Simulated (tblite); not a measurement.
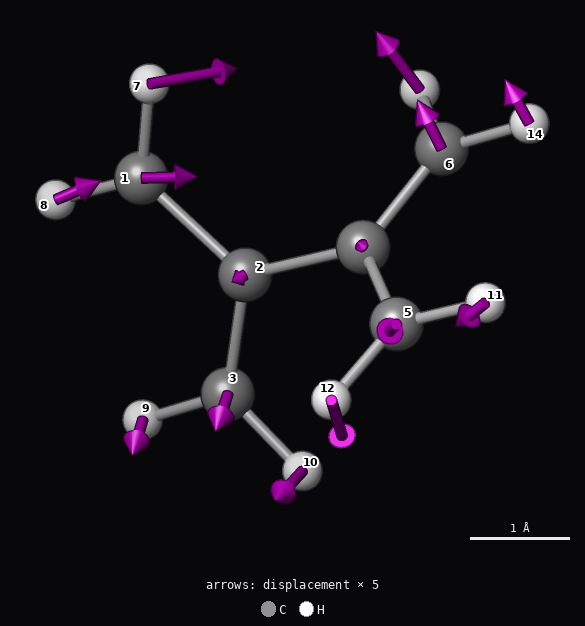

A relaxation of C6H8 (multiplicity 3). The starting structure is drawn; purple arrows show the displacements, magnified 5 times. The two geometries are superimposed by the best rigid fit.

Style: ball-and-stick. Shown at a tilt.

The calculation used GFN2-xTB geometry optimisation, gas phase in tblite. 

Q: Atoms of which element are displaced furthest, and by how much?

A: Hydrogen: up to 0.22 Å, against 0.12 Å for carbon.

Q: Describe the change and its energy.

A: The energy falls by 8.11 kcal/mol in 57 geometry steps. The largest moves after the best rigid fit, 0.22 Å, are those of H atoms. Largest moves by element: H 0.22 Å, C 0.12 Å. Among the contacts that change: C–C 1.462 → 1.377 Å, C–C 1.334 → 1.377 Å, C–H 1.099 → 1.074 Å, C–C 1.468 → 1.490 Å. Bond angles that change, for instance: C–C–C 117.4° → 122.5°, C–C–C 122.6° → 118.8°, C–C–C 119.0° → 122.5°.

Cost: the GFN2-xTB geometry optimisation behind this (14 atoms in its input) took 0.2 s (wall time) on one thread of Arm Neoverse V2, with a peak memory of 0.17 GiB. The host was shared, so the time is rough.
